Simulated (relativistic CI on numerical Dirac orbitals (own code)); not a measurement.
## Relativistic CI calculation for Tc⁴⁺

Tc⁴⁺. Computed at this level: Dirac-Coulomb-Breit CI, KLI orbitals optimised for each configuration, model QED (radiative potential, 1s self-energy scaled to tabulated hydrogen-like ionisation energies), valence Slater integrals scaled by 0.9, multiplet model of photoemission in the sudden approximation in a parametric crystal field (relativistic CI on numerical Dirac orbitals, in-house).

Input:
```
atom Tc  Z=43  charge=4  electrons=39
nucleus A=97  rms_radius_fm=4.4112
hamiltonian dirac-coulomb  breit=on  qed=on  c_scale=1
orbitals kli  potential=per-configuration
slater_scale 0.9
correlation none
mixing on
configurations
  [Kr] 4d3
  [Ar] 3d10 4s 4p6 4d3
end
photoemission 4s T=300 lorentz=2 gauss=0.6
crystal_field D4h 10Dq=35050 Ds=-600 Dt=560
```

Hardware: 1 CPU thread, shared host.

The program writes its results to a structured record and prints no log; tables and figures of this report are taken from that record.

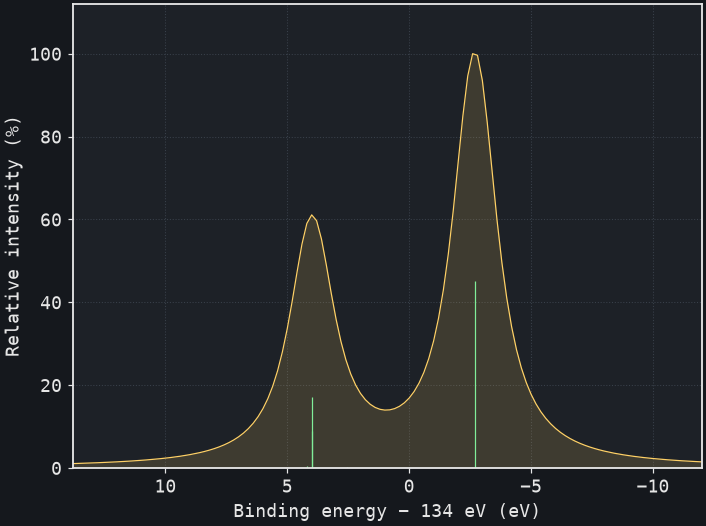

4s photoemission of Tc V (Tc⁴⁺), [Kr] 4d³, in a field of D4h symmetry with 10Dq = 35,050, Ds = −600, Dt = 560 cm⁻¹. Sticks are the strongest transitions, on a scale of their own. Multiplet model: relativistic Dirac–Coulomb–Breit theory, one configuration a step, Slater integrals scaled by 0.9, 300 K, Voigt broadening (Lorentzian 2 eV, Gaussian 0.6 eV full widths), computed with a radial Dirac CI code. The main maxima lie at 131.3 eV (100) and 138.0 eV (61), heights in % of the largest; the centroid is at 133.8 eV. The ground state has S = 1.50.

Results in brief:

- outcome: converged

Notes:

Limits: free-ion energies without screening by ligands, so binding energies differ from solids by tens of eV; the exchange splitting of an s hole is too large without intra-shell correlation.
